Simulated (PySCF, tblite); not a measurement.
# C₂H₉BNO₉PSn, a fragment of a glass network (chain of 3): infrared bands, NMR shifts and interaction energy, part 2 of 4

tblite 0.8.0 and PySCF 2.14.0. Atoms count from 0, parts from 1. The steps go on from the part before.

## 4. Shielding tensors: PBE0/def2-SVP+pcSseg-1

The job: settings as JSON, then the geometry in Å.

```
{"job": {"kind": "nmr", "xc": "PBE0", "basis": {"default": "pcSseg-1", "Sn": "def2-SVP"}}, "charge": 0, "multiplicity": 1, "parts": [{"atoms": "0-17", "charge": 0, "multiplicity": 1}, {"atoms": "18-23", "charge": 0, "multiplicity": 1}]}
O      0.356410    -0.754624    -1.439704
P      0.771091     0.645991    -1.489857
O     -0.407788     1.692974    -1.286154
O      1.401068     1.065361    -2.871526
O      1.876243     1.087058    -0.453104
Sn     1.918999     0.513528     1.410285
O      3.604408    -0.008034     1.919611
O      1.414110     1.976714     2.459445
O      0.663422    -0.900458     1.489002
B     -0.585627    -0.957976     0.978928
O     -1.197235    -2.139999     0.781464
O     -1.326455     0.194929     0.808198
H     -0.947467     1.344530    -0.565148
H      1.692421     1.975836    -2.853328
H      3.910976    -0.761725     1.376285
H      0.546694     2.349320     2.261417
H     -0.626482    -2.898424     0.892266
H     -2.225346    -0.024806     0.555532
C      2.190634    -3.063048    -2.091151
C      2.839816    -2.429878    -0.991891
N      3.358191    -1.921611    -0.105378
H      1.984990    -4.106856    -1.858644
H      1.256504    -2.521604    -2.254158
H      2.813344    -2.995343    -2.981819
```

Level: GIAO PBE0/pcSseg-1 Sn:def2-SVP NMR shielding, scalar relativity only through core potentials, gas phase.

Output:

```text
coarse grid: 103968 points
cycle   1  E = -1389.2796094942  dE = -1.701e+01  |g| = 3.484e+00  |ddm| = 1.034e+01
cycle   2  E = -1262.6114625455  dE =  1.267e+02  |g| = 1.693e+01  |ddm| = 4.217e+01
cycle   3  E = -1392.5197611145  dE = -1.299e+02  |g| = 1.783e+00  |ddm| = 4.113e+01
cycle   4  E = -1392.8099613444  dE = -2.902e-01  |g| = 1.209e+00  |ddm| = 1.716e+00
cycle   5  E = -1393.0744874795  dE = -2.645e-01  |g| = 3.421e-01  |ddm| = 8.748e-01
cycle   6  E = -1393.0883757897  dE = -1.389e-02  |g| = 2.200e-01  |ddm| = 3.257e-01
cycle   7  E = -1393.0984630137  dE = -1.009e-02  |g| = 6.039e-02  |ddm| = 1.686e-01
cycle   8  E = -1393.0990384141  dE = -5.754e-04  |g| = 2.607e-02  |ddm| = 5.049e-02
cycle   9  E = -1393.0991605705  dE = -1.222e-04  |g| = 3.417e-03  |ddm| = 2.081e-02
cycle  10  E = -1393.0991623574  dE = -1.787e-06  |g| = 1.686e-03  |ddm| = 3.539e-03
final grid: 219808 points
cycle  11  E = -1393.0992879726  dE =  4.879e-07  |g| = 2.691e-03  |ddm| = 4.005e-03
cycle  12  E = -1393.0992853921  dE =  2.580e-06  |g| = 4.672e-03  |ddm| = 4.161e-03
cycle  13  E = -1393.0992891990  dE = -3.807e-06  |g| = 4.235e-04  |ddm| = 2.751e-03
cycle  14  E = -1393.0992892330  dE = -3.398e-08  |g| = 7.693e-05  |ddm| = 2.637e-04
cycle  15  E = -1393.0992892341  dE = -1.110e-09  |g| = 2.614e-05  |ddm| = 5.995e-05
cycle  16  E = -1393.0992892343  dE = -1.241e-10  |g| = 9.449e-06  |ddm| = 1.995e-05
converged SCF energy = -1393.0992892343

GIAO shielding tensors (ppm)
atom      isotropic    diamagn.    paramagn.     s11        s22        s33       span
  0 O      184.310     408.030    -223.720    162.739    172.919    217.272     54.533
  1 P      322.306     973.874    -651.568    258.730    267.829    440.359    181.629
  2 O      217.196     399.566    -182.370    178.576    197.590    275.421     96.845
  3 O      239.908     389.865    -149.957    199.386    222.481    297.856     98.470
  4 O      205.727     409.338    -203.610    180.234    189.186    247.763     67.529
  5 Sn         nan         nan         nan        nan        nan        nan        nan
  6 O      310.191     389.296     -79.106    269.330    313.830    347.413     78.083
  7 O      323.568     389.939     -66.371    311.385    321.962    337.358     25.973
  8 O      237.974     404.872    -166.898    176.507    251.858    285.558    109.050
  9 B       83.624     199.375    -115.751     72.475     86.926     91.473     18.998
 10 O      239.976     390.563    -150.586    164.161    263.673    292.096    127.935
 11 O      251.174     397.691    -146.517    188.681    268.423    296.418    107.737
 12 H       25.418      39.181     -13.763     13.426     22.548     40.280     26.854
 13 H       28.679      31.607      -2.927     20.638     24.265     41.134     20.496
 14 H       27.845      31.702      -3.857     13.632     24.653     45.250     31.618
 15 H       30.116      34.019      -3.902     19.141     26.188     45.021     25.880
 16 H       28.129      35.406      -7.277     21.147     25.070     38.170     17.023
 17 H       28.459      35.517      -7.057     21.258     23.531     40.589     19.332
 18 C      185.345     252.418     -67.073    173.521    181.078    201.438     27.917
 19 C       59.326     266.935    -207.609    -58.299    -49.596    285.873    344.173
 20 N       -2.178     343.204    -345.383   -157.387   -156.758    307.611    464.998
 21 H       29.985      26.634       3.351     25.312     26.939     37.706     12.394
 22 H       27.623      34.991      -7.367     20.092     27.037     35.741     15.649
 23 H       29.879      24.747       5.132     25.405     26.697     37.535     12.129

== part 1 alone, relaxed ==
coarse grid: 81072 points
cycle   1  E = -1257.4797527874  dE = -1.808e+01  |g| = 3.153e+00  |ddm| = 9.942e+00
cycle   2  E = -1208.1199542386  dE =  4.936e+01  |g| = 1.325e+01  |ddm| = 2.928e+01
cycle   3  E = -1260.0787580810  dE = -5.196e+01  |g| = 1.496e+00  |ddm| = 2.780e+01
cycle   4  E = -1260.3031775770  dE = -2.244e-01  |g| = 1.065e+00  |ddm| = 1.580e+00
cycle   5  E = -1260.5066081699  dE = -2.034e-01  |g| = 1.777e-01  |ddm| = 7.530e-01
cycle   6  E = -1260.5121926049  dE = -5.584e-03  |g| = 1.207e-01  |ddm| = 2.518e-01
cycle   7  E = -1260.5146559976  dE = -2.463e-03  |g| = 2.956e-02  |ddm| = 9.459e-02
cycle   8  E = -1260.5147924275  dE = -1.364e-04  |g| = 1.080e-02  |ddm| = 2.434e-02
cycle   9  E = -1260.5148096015  dE = -1.717e-05  |g| = 4.114e-03  |ddm| = 8.369e-03
cycle  10  E = -1260.5148125405  dE = -2.939e-06  |g| = 8.849e-04  |ddm| = 3.154e-03
final grid: 170288 points
cycle  11  E = -1260.5150521041  dE =  1.428e-07  |g| = 1.606e-03  |ddm| = 2.625e-03
cycle  12  E = -1260.5150509998  dE =  1.104e-06  |g| = 2.970e-03  |ddm| = 2.668e-03
cycle  13  E = -1260.5150525481  dE = -1.548e-06  |g| = 1.988e-04  |ddm| = 1.792e-03
cycle  14  E = -1260.5150525551  dE = -6.944e-09  |g| = 3.390e-05  |ddm| = 1.364e-04
cycle  15  E = -1260.5150525553  dE = -1.978e-10  |g| = 6.421e-06  |ddm| = 2.607e-05
converged SCF energy = -1260.5150525553

GIAO shielding tensors (ppm)
atom      isotropic    diamagn.    paramagn.     s11        s22        s33       span
  0 O      158.060     405.423    -247.363    110.883    163.029    200.267     89.384
  1 P      311.998     970.345    -658.348    258.603    262.826    414.564    155.960
  2 O      220.899     395.240    -174.341    190.475    197.894    274.329     83.854
  3 O      241.199     386.268    -145.069    200.566    226.641    296.390     95.824
  4 O      191.044     404.302    -213.258    118.867    188.372    265.895    147.028
  5 Sn         nan         nan         nan        nan        nan        nan        nan
  6 O      306.504     388.333     -81.829    277.667    309.962    331.882     54.214
  7 O      329.256     387.217     -57.961    309.651    331.373    346.745     37.094
  8 O      247.550     400.700    -153.150    187.018    271.298    284.334     97.315
  9 B       83.815     195.447    -111.632     76.602     84.829     90.015     13.413
 10 O      240.791     385.547    -144.756    167.899    257.661    296.812    128.913
 11 O      255.797     393.233    -137.436    201.866    265.856    299.669     97.804
 12 H       24.808      35.066     -10.257     10.920     20.757     42.748     31.828
 13 H       28.861      28.450       0.411     20.829     23.562     42.193     21.364
 14 H       29.238      31.927      -2.689     17.946     26.521     43.246     25.300
 15 H       30.184      31.542      -1.358     19.249     25.229     46.074     26.825
 16 H       27.927      31.749      -3.822     20.544     24.752     38.484     17.940
 17 H       28.225      31.178      -2.953     19.992     24.181     40.501     20.509

== part 2 alone, relaxed ==
coarse grid: 5096 points
cycle   1  E = -132.5189481501  dE =  2.821e-01  |g| = 4.011e-01  |ddm| = 2.137e+00
cycle   2  E = -132.3928272081  dE =  1.261e-01  |g| = 8.652e-01  |ddm| = 1.013e+00
cycle   3  E = -132.5591292370  dE = -1.663e-01  |g| = 7.310e-02  |ddm| = 6.487e-01
cycle   4  E = -132.5603549267  dE = -1.226e-03  |g| = 2.292e-02  |ddm| = 6.605e-02
cycle   5  E = -132.5604763240  dE = -1.214e-04  |g| = 3.748e-03  |ddm| = 1.823e-02
cycle   6  E = -132.5604795729  dE = -3.249e-06  |g| = 7.321e-04  |ddm| = 3.119e-03
final grid: 49528 points
cycle   7  E = -132.5768128754  dE = -1.097e-05  |g| = 4.581e-03  |ddm| = 1.350e-02
cycle   8  E = -132.5768132915  dE = -4.161e-07  |g| = 4.450e-03  |ddm| = 6.360e-03
cycle   9  E = -132.5768180383  dE = -4.747e-06  |g| = 4.197e-04  |ddm| = 2.876e-03
cycle  10  E = -132.5768180699  dE = -3.160e-08  |g| = 2.037e-04  |ddm| = 4.071e-04
cycle  11  E = -132.5768180781  dE = -8.190e-09  |g| = 4.496e-05  |ddm| = 1.349e-04
cycle  12  E = -132.5768180785  dE = -4.723e-10  |g| = 3.878e-06  |ddm| = 2.954e-05
converged SCF energy = -132.5768180785

GIAO shielding tensors (ppm)
atom      isotropic    diamagn.    paramagn.     s11        s22        s33       span
  0 C      186.268     249.546     -63.278    179.842    179.885    199.078     19.236
  1 C       66.774     260.820    -194.047    -45.941    -45.938    292.199    338.140
  2 N      -31.973     339.800    -371.773   -203.574   -203.522    311.176    514.750
  3 H       29.796      28.301       1.495     25.202     27.740     36.445     11.242
  4 H       29.795      28.303       1.493     25.204     27.738     36.443     11.239
  5 H       29.798      28.304       1.494     25.204     27.744     36.447     11.243
```

Wall time 3.8 min (1 thread of Arm Neoverse V2, shared host); peak memory 1.8 GiB.

Shifts follow as δ = σ(reference) − σ, with reference shieldings (ppm) from runs at the same level and on the same kind of geometry: 1H TMS 31.72, 13C TMS 186.9, 15N NH3 267.7, 17O H2O 336.1, 31P H3PO4 318.4, 11B BF3·OEt2 100.1. The references are single molecules in the gas phase, so shifts against H2O, NH3, PH3, H3PO4 or CFCl3 are not on the usual liquid scales and can be off by tens of ppm.

```tsv
atoms	environment	σ (ppm)	δ (ppm)
C19	carbon bonded to C, N	59.3	127.6
C18	carbon bonded to C, 3 H	185.3	1.6
H12	hydrogen on an oxygen bonded to P	25.42	6.30
H22	hydrogen on a carbon bonded to C	27.62	4.09
H14	hydrogen on an oxygen bonded to Sn	27.84	3.87
H16	hydrogen on an oxygen bonded to B	28.13	3.59
H17	hydrogen on an oxygen bonded to B	28.46	3.26
H13	hydrogen on an oxygen bonded to P	28.68	3.04
H23	hydrogen on a carbon bonded to C	29.88	1.84
H21	hydrogen on a carbon bonded to C	29.99	1.73
H15	hydrogen on an oxygen bonded to Sn	30.12	1.60
O0	oxygen bonded to P	184.3	151.8
O4	oxygen bonded to P, Sn	205.7	130.4
O2	oxygen bonded to P, H	217.2	118.9
O8	oxygen bonded to B, Sn	238.0	98.1
O3	oxygen bonded to P, H	239.9	96.2
O10	oxygen bonded to B, H	240.0	96.1
O11	oxygen bonded to B, H	251.2	84.9
O6	oxygen bonded to Sn, H	310.2	25.9
O7	oxygen bonded to Sn, H	323.6	12.5
P1	phosphorus bonded to 4 O	322.3	-3.9
B9	boron bonded to 3 O	83.6	16.4
N20	nitrogen bonded to C	-2.2	269.9
```

Atoms past Kr carry core potentials, so their printed shieldings have no meaning and are left out of the table.

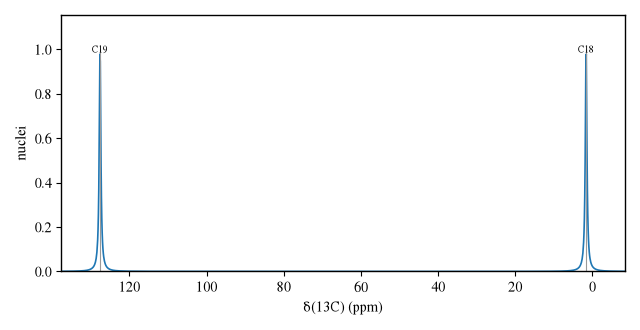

13C lines at the computed shifts, without couplings. Lines are broadened to a width of 0.50 ppm (Lorentzian).

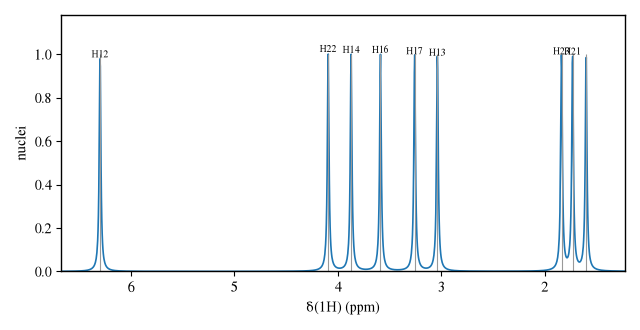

1H lines at the computed shifts, without couplings. Lines are broadened to a width of 0.02 ppm (Lorentzian).

Charges from the same density, by scheme (e):

```tsv
atoms	Mulliken	ESP fit
O0	-0.66	-0.74
P1	1.35	1.42
O2	-0.50	-0.71
O3	-0.46	-0.66
O4	-0.76	-0.77
Sn5	1.61	1.62
O6	-0.58	-0.73
O7	-0.59	-0.75
O8	-0.71	-0.79
B9	0.69	0.96
O10	-0.42	-0.77
O11	-0.52	-0.81
C18	-0.23	-0.65
C19	0.11	0.56
N20	-0.41	-0.57
```

Mulliken charges:

O0 -0.66; P1 1.35; O2 -0.50; O3 -0.46; O4 -0.76; Sn5 1.61; O6 -0.58; O7 -0.59; O8 -0.71; B9 0.69; O10 -0.42; O11 -0.52; H12 0.25; H13 0.25; H14 0.28; H15 0.25; H16 0.25; H17 0.26; C18 -0.23; C19 0.11; N20 -0.41; H21 0.16; H22 0.21; H23 0.17

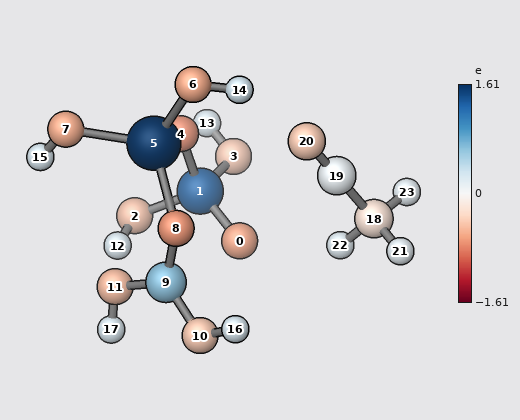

Mulliken charges, as colours on the atoms.

Mayer bond orders: O0–P1 1.73, P1–O2 1.07, P1–O3 1.09, P1–O4 1.06, O4–Sn5 0.63, Sn5–O6 1.06, Sn5–O7 0.98, Sn5–O8 0.75, O8–B9 1.06, B9–O10 1.24, B9–O11 1.01, C18–C19 1.07, C19–N20 2.91.

With diffuse functions Mulliken charges and Mayer bond orders lose their meaning; the other schemes are steadier.

Against the parts alone, each relaxed by itself:

```tsv
atom	σ alone (ppm)	σ in the cluster	shift on binding (ppm)
N20	-31.97	-2.18	-29.79
O0	158.06	184.31	-26.25
O4	191.04	205.73	-14.68
P1	312.00	322.31	-10.31
O8	247.55	237.97	+9.58
H22	29.80	27.62	+2.17
H14	29.24	27.84	+1.39
H12	24.81	25.42	-0.61
H17	28.22	28.46	-0.23
```

## 5. Interaction energy: PBE0-D3(BJ)/def2-SVP

Settings changed since step 4:

```diff
@@ -1,2 +1,2 @@
-{"job": {"kind": "nmr", "xc": "PBE0", "basis": {"default": "pcSseg-1", "Sn": "def2-SVP"}}, "charge": 0, "multiplicity": 1, "parts": [{"atoms": "0-17", "charge": 0, "multiplicity": 1}, {"atoms": "18-23", "charge": 0, "multiplicity": 1}]}
+{"job": {"kind": "inter", "xc": "PBE0", "basis": "def2-SVP", "disp": "d3bj", "pairs": false}, "charge": 0, "multiplicity": 1, "parts": [{"atoms": "0-17", "charge": 0, "multiplicity": 1}, {"atoms": "18-23", "charge": 0, "multiplicity": 1}]}
 O      0.356410    -0.754624    -1.439704
```

With the program's defaults for keys left out, this is: PBE0-D3(BJ)/def2-SVP interaction energy, counterpoise and uncorrected, gas phase.

Output:

```text
part 1, own basis, geometry of the cluster
coarse grid: 81072 points
cycle   1  E = -1256.5405449034  dE = -1.774e+01  |g| = 3.283e+00  |ddm| = 1.021e+01
cycle   2  E = -1199.2463471303  dE =  5.729e+01  |g| = 1.319e+01  |ddm| = 3.711e+01
cycle   3  E = -1259.1748702319  dE = -5.993e+01  |g| = 1.949e+00  |ddm| = 3.582e+01
cycle   4  E = -1259.7168572328  dE = -5.420e-01  |g| = 1.027e+00  |ddm| = 2.172e+00
cycle   5  E = -1259.9105142176  dE = -1.937e-01  |g| = 2.576e-01  |ddm| = 9.223e-01
cycle   6  E = -1259.9229391026  dE = -1.242e-02  |g| = 1.253e-01  |ddm| = 3.270e-01
cycle   7  E = -1259.9258082209  dE = -2.869e-03  |g| = 3.535e-02  |ddm| = 1.241e-01
cycle   8  E = -1259.9260233203  dE = -2.151e-04  |g| = 1.159e-02  |ddm| = 3.555e-02
cycle   9  E = -1259.9260451442  dE = -2.182e-05  |g| = 4.467e-03  |ddm| = 1.094e-02
cycle  10  E = -1259.9260487999  dE = -3.656e-06  |g| = 1.020e-03  |ddm| = 4.091e-03
final grid: 170288 points
cycle  11  E = -1259.9261453276  dE =  1.388e-07  |g| = 1.682e-03  |ddm| = 3.526e-03
cycle  12  E = -1259.9261442732  dE =  1.054e-06  |g| = 2.902e-03  |ddm| = 3.333e-03
cycle  13  E = -1259.9261458627  dE = -1.589e-06  |g| = 1.534e-04  |ddm| = 2.111e-03
cycle  14  E = -1259.9261458672  dE = -4.514e-09  |g| = 3.224e-05  |ddm| = 1.503e-04
cycle  15  E = -1259.9261458674  dE = -1.801e-10  |g| = 8.301e-06  |ddm| = 2.905e-05
converged SCF energy = -1259.9261458674

part 2, own basis, geometry of the cluster
coarse grid: 5096 points
cycle   1  E = -132.4319599023  dE =  2.763e-01  |g| = 4.004e-01  |ddm| = 2.598e+00
cycle   2  E = -132.2988848515  dE =  1.331e-01  |g| = 8.725e-01  |ddm| = 1.037e+00
cycle   3  E = -132.4729876466  dE = -1.741e-01  |g| = 6.706e-02  |ddm| = 6.649e-01
cycle   4  E = -132.4740801222  dE = -1.092e-03  |g| = 2.080e-02  |ddm| = 8.232e-02
cycle   5  E = -132.4741825594  dE = -1.024e-04  |g| = 3.737e-03  |ddm| = 1.948e-02
cycle   6  E = -132.4741860250  dE = -3.466e-06  |g| = 6.134e-04  |ddm| = 4.295e-03
final grid: 49528 points
cycle   7  E = -132.4904979402  dE = -9.570e-06  |g| = 4.331e-03  |ddm| = 1.486e-02
cycle   8  E = -132.4904984535  dE = -5.132e-07  |g| = 4.147e-03  |ddm| = 7.354e-03
cycle   9  E = -132.4905027421  dE = -4.289e-06  |g| = 4.486e-04  |ddm| = 3.473e-03
cycle  10  E = -132.4905027830  dE = -4.090e-08  |g| = 1.803e-04  |ddm| = 4.471e-04
cycle  11  E = -132.4905027898  dE = -6.805e-09  |g| = 2.807e-05  |ddm| = 1.395e-04
cycle  12  E = -132.4905027900  dE = -2.004e-10  |g| = 3.321e-06  |ddm| = 3.063e-05
converged SCF energy = -132.4905027900

part 1, own basis, relaxed alone
coarse grid: 81072 points
cycle   1  E = -1256.9604200832  dE = -1.815e+01  |g| = 3.080e+00  |ddm| = 1.032e+01
cycle   2  E = -1209.3058058044  dE =  4.765e+01  |g| = 1.253e+01  |ddm| = 2.619e+01
cycle   3  E = -1259.5689924644  dE = -5.026e+01  |g| = 1.350e+00  |ddm| = 2.438e+01
cycle   4  E = -1259.7139377765  dE = -1.449e-01  |g| = 1.065e+00  |ddm| = 1.831e+00
cycle   5  E = -1259.9335784255  dE = -2.196e-01  |g| = 1.602e-01  |ddm| = 8.819e-01
cycle   6  E = -1259.9383352165  dE = -4.757e-03  |g| = 1.114e-01  |ddm| = 2.491e-01
cycle   7  E = -1259.9406589419  dE = -2.324e-03  |g| = 2.742e-02  |ddm| = 1.042e-01
cycle   8  E = -1259.9407778610  dE = -1.189e-04  |g| = 1.158e-02  |ddm| = 2.764e-02
cycle   9  E = -1259.9408004254  dE = -2.256e-05  |g| = 3.758e-03  |ddm| = 1.096e-02
cycle  10  E = -1259.9408029702  dE = -2.545e-06  |g| = 1.015e-03  |ddm| = 3.386e-03
final grid: 170288 points
cycle  11  E = -1259.9409866182  dE =  3.092e-07  |g| = 1.849e-03  |ddm| = 3.152e-03
cycle  12  E = -1259.9409850716  dE =  1.547e-06  |g| = 3.396e-03  |ddm| = 3.821e-03
cycle  13  E = -1259.9409872558  dE = -2.184e-06  |g| = 2.124e-04  |ddm| = 2.540e-03
cycle  14  E = -1259.9409872644  dE = -8.518e-09  |g| = 2.805e-05  |ddm| = 1.670e-04
cycle  15  E = -1259.9409872645  dE = -1.428e-10  |g| = 6.418e-06  |ddm| = 2.846e-05
converged SCF energy = -1259.9409872645

part 2, own basis, relaxed alone
coarse grid: 5096 points
cycle   1  E = -132.4328285384  dE =  2.678e-01  |g| = 4.014e-01  |ddm| = 2.597e+00
cycle   2  E = -132.3004942519  dE =  1.323e-01  |g| = 8.715e-01  |ddm| = 1.026e+00
cycle   3  E = -132.4738762177  dE = -1.734e-01  |g| = 6.553e-02  |ddm| = 6.590e-01
cycle   4  E = -132.4749176807  dE = -1.041e-03  |g| = 2.066e-02  |ddm| = 8.124e-02
cycle   5  E = -132.4750190219  dE = -1.013e-04  |g| = 3.743e-03  |ddm| = 1.921e-02
cycle   6  E = -132.4750224920  dE = -3.470e-06  |g| = 6.111e-04  |ddm| = 4.264e-03
final grid: 49528 points
cycle   7  E = -132.4910685244  dE = -8.896e-06  |g| = 4.306e-03  |ddm| = 1.277e-02
cycle   8  E = -132.4910689529  dE = -4.285e-07  |g| = 4.178e-03  |ddm| = 7.445e-03
cycle   9  E = -132.4910732743  dE = -4.321e-06  |g| = 6.822e-04  |ddm| = 3.532e-03
cycle  10  E = -132.4910733751  dE = -1.008e-07  |g| = 1.595e-04  |ddm| = 5.670e-04
cycle  11  E = -132.4910733805  dE = -5.453e-09  |g| = 2.606e-05  |ddm| = 1.412e-04
cycle  12  E = -132.4910733807  dE = -1.760e-10  |g| = 2.983e-06  |ddm| = 2.858e-05
converged SCF energy = -132.4910733807

cluster
final grid: 219808 points
cycle   1  E = -1392.4388418101  dE = -1.755e-02  |g| = 1.139e-01  |ddm| = 7.836e-01
cycle   2  E = -1392.4272659243  dE =  1.158e-02  |g| = 2.586e-01  |ddm| = 2.558e-01
cycle   3  E = -1392.4418778351  dE = -1.461e-02  |g| = 1.059e-02  |ddm| = 1.697e-01
cycle   4  E = -1392.4418987085  dE = -2.087e-05  |g| = 5.735e-03  |ddm| = 1.537e-02
cycle   5  E = -1392.4419044074  dE = -5.699e-06  |g| = 2.606e-03  |ddm| = 6.502e-03
cycle   6  E = -1392.4419057108  dE = -1.303e-06  |g| = 5.721e-04  |ddm| = 2.477e-03
cycle   7  E = -1392.4419057752  dE = -6.442e-08  |g| = 1.926e-04  |ddm| = 6.020e-04
cycle   8  E = -1392.4419057821  dE = -6.869e-09  |g| = 4.055e-05  |ddm| = 1.741e-04
cycle   9  E = -1392.4419057824  dE = -2.951e-10  |g| = 1.909e-05  |ddm| = 4.676e-05
converged SCF energy = -1392.4419057824

part 1 in the basis of the cluster
final grid: 219808 points
cycle   1  E = -1259.9310275001  dE = -4.868e-03  |g| = 1.387e-02  |ddm| = 5.081e-01
cycle   2  E = -1259.9310275334  dE = -3.322e-08  |g| = 1.849e-02  |ddm| = 3.800e-02
cycle   3  E = -1259.9310902618  dE = -6.273e-05  |g| = 3.848e-03  |ddm| = 1.765e-02
cycle   4  E = -1259.9310928487  dE = -2.587e-06  |g| = 1.494e-03  |ddm| = 4.347e-03
cycle   5  E = -1259.9310932532  dE = -4.046e-07  |g| = 4.812e-04  |ddm| = 1.475e-03
cycle   6  E = -1259.9310932959  dE = -4.269e-08  |g| = 8.341e-05  |ddm| = 4.153e-04
cycle   7  E = -1259.9310932971  dE = -1.158e-09  |g| = 3.199e-05  |ddm| = 8.607e-05
cycle   8  E = -1259.9310932973  dE = -1.792e-10  |g| = 9.180e-06  |ddm| = 3.040e-05
converged SCF energy = -1259.9310932973

part 2 in the basis of the cluster
final grid: 219808 points
cycle   1  E = -132.4929435975  dE = -2.452e-03  |g| = 9.679e-03  |ddm| = 2.372e-01
cycle   2  E = -132.4929439673  dE = -3.698e-07  |g| = 1.349e-02  |ddm| = 2.668e-02
cycle   3  E = -132.4929803147  dE = -3.635e-05  |g| = 4.651e-03  |ddm| = 1.216e-02
cycle   4  E = -132.4929850064  dE = -4.692e-06  |g| = 9.411e-04  |ddm| = 3.836e-03
cycle   5  E = -132.4929852524  dE = -2.460e-07  |g| = 3.713e-05  |ddm| = 1.222e-03
cycle   6  E = -132.4929852527  dE = -3.125e-10  |g| = 1.257e-05  |ddm| = 5.228e-05
converged SCF energy = -132.4929852527

Interaction energy (kcal/mol)
  counterpoise      -14.983
  uncorrected       -19.643
  dispersion part    -3.796
  deformation         9.229
  binding            -5.754

Decomposition of the uncorrected value (kcal/mol)
  electrostatic     -17.800
  Pauli              14.888
  orbital           -12.935
  dispersion         -3.796

Charge of each part in the cluster: -0.021 0.021
```

Wall time 2.7 min (1 thread of Arm Neoverse V2, shared host); peak memory 1.1 GiB.

Contacts at this geometry (a selection, picked against the atoms' radii; other short pairs can be missing):

```tsv
atoms	distance (Å)	kind (by distance and angle)	angle (°)
H14···N20	1.96	hydrogen bond	142
H22···O0	2.14	weak hydrogen bond	135
Sn5···N20	3.21	tetrel bond	168
```

The decomposition goes in steps from the parts' own densities: electrostatics between them unchanged, then the rise on making their orbitals orthogonal (called Pauli here; it holds the exchange-correlation between the parts too, so it can be small or negative at long range), then orbital relaxation, then the dispersion term. Charges of the parts share the cluster's density out in proportion to the parts' own densities.

The SCF energies in the log hold no dispersion term; the tabulated energies do.

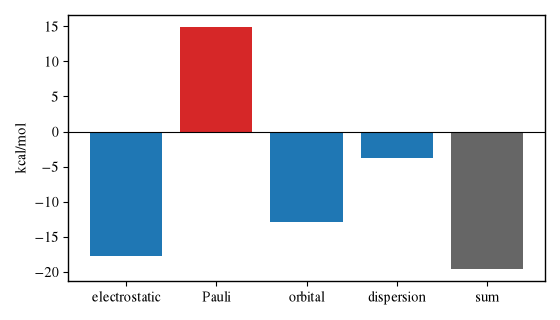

The terms of the uncorrected interaction energy.

The parts:

```tsv
part	SMILES	deformation (kcal/mol)	HOMO alone (eV)	charge in the cluster (e)
1	O=P(O)(O)[O][Sn]([OH])([OH])[O]B(O)O	8.87	-8.47	-0.021
2	CC#N	0.36	-9.40	0.021
```

(Part 2 of 4 ends here.)
